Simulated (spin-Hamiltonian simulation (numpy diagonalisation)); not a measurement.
# Magnetometry of isolated spins: Ni²⁺

Computed from a spin Hamiltonian for Ni²⁺ in a powder, as isolated centres without exchange between them. Spin S = 1; g = 2.2950; no zero-field splitting. χ is taken as moment over field at 0.1 T.

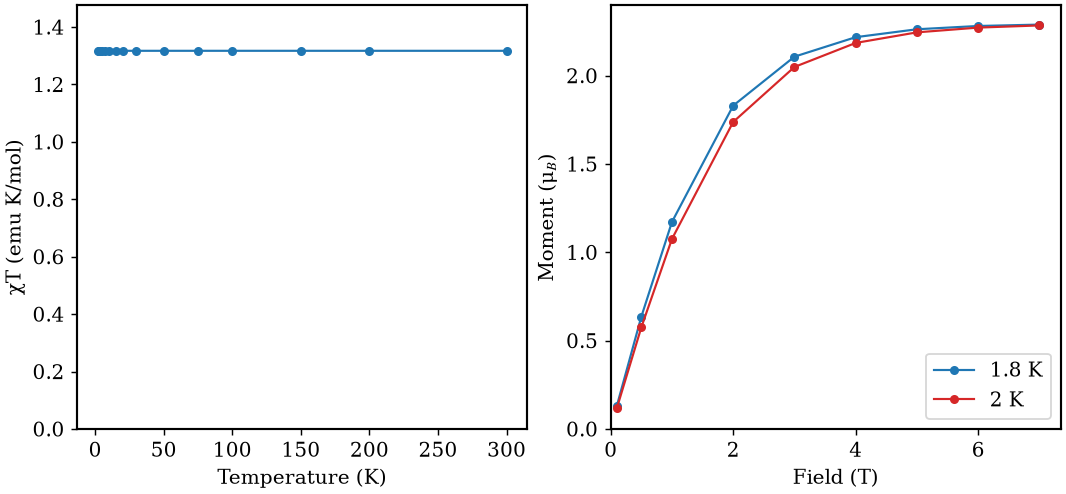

At 300 K χT is 1.317 emu K/mol, an effective moment of 3.25 μ_B. Free spins with S = 1 and these g values give the same: N_A μ_B² g² S(S + 1)/3k_B = 1.317. Down to 1.8 K it stays within 1 % of that value: Curie's law holds. At 1.8 K and 7 T the moment is 2.29 μ_B, close to the saturation value g S = 2.29 μ_B.
